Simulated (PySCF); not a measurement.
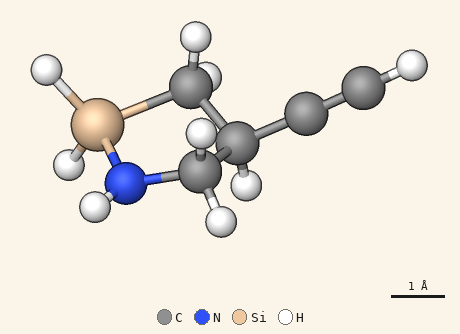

Starting structure of C$_{5}$H$_{9}$NSi. The picture is a ball-and-stick view, seen from a free direction.

The start comes from GFN2-xTB. Its atoms were then displaced at random by about 0.01 Å.

The calculation used PBE0-D3(BJ)/def2-SVP geometry optimisation, gas phase (PySCF 2.14.0, density-fitted response routines).

```xyz
16

C     3.1188   -0.4518    0.5597
C     1.9872   -0.3205    0.1074
C     0.6260   -0.1545   -0.4033
C    -0.2731   -1.2120    0.1676
N    -1.6467   -0.7580   -0.1442
Si   -1.8204    0.9607   -0.1810
C     0.0700    1.2202   -0.0414
H     4.0879   -0.5271    0.9249
H     0.6561   -0.2523   -1.4660
H    -0.1448   -1.3232    1.2634
H    -0.1339   -2.1908   -0.2873
H    -2.3688   -1.4068    0.0891
H    -2.4329    1.3649   -1.4689
H    -2.5488    1.5684    0.9556
H     0.3361    1.4748    0.9793
H     0.4682    2.0057   -0.6851
```

Q: What does the optimiser find from here?

A: The atom that moves furthest after the best rigid fit is H8 (0.11 Å). Largest moves by element: H 0.11 Å, C 0.06 Å, N 0.04 Å, Si 0.03 Å. Near-neighbour distances that change, for instance: C3–C4 1.501 → 1.541 Å, C3–H9 1.068 → 1.105 Å, C1–H8 1.038 → 1.074 Å, C4–N5 1.480 → 1.448 Å. Bond angles that change, for instance: N5–Si6–H13 109.3° → 113.4°, H13–Si6–H14 110.6° → 106.7°, N5–C4–H11 107.8° → 111.6°. After 8 geometry steps the energy has fallen by 4.38 kcal/mol. Cost: 2.4 min on 1 thread of Arm Neoverse N1, on a shared host.

History of the run:

| step | E − E(0), kcal/mol |
| --- | --- |
| 0 | 0.00 |
| 1 | -2.98 |
| 2 | -3.67 |
| 3 | -4.28 |
| 4 | -4.35 |
| 5 | -4.37 |
| 6 | -4.38 |
| 7 | -4.38 |
| 8 | -4.38 |

The structure at the end:

```xyz
16

C     3.1492   -0.4540    0.5061
C     2.0130   -0.3213    0.1074
C     0.6411   -0.1518   -0.3559
C    -0.3139   -1.2219    0.2069
N    -1.6540   -0.7765   -0.1149
Si   -1.8124    0.9513   -0.2073
C     0.0479    1.2363   -0.0226
H     4.1591   -0.5664    0.8536
H     0.6354   -0.2669   -1.4550
H    -0.1322   -1.3271    1.2964
H    -0.0890   -2.1993   -0.2523
H    -2.3986   -1.4420    0.0424
H    -2.4051    1.4258   -1.4986
H    -2.6089    1.5897    0.8917
H     0.2713    1.4950    1.0259
H     0.4779    2.0266   -0.6541
```

The end point in the same view:

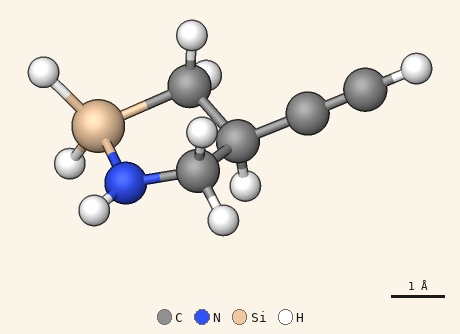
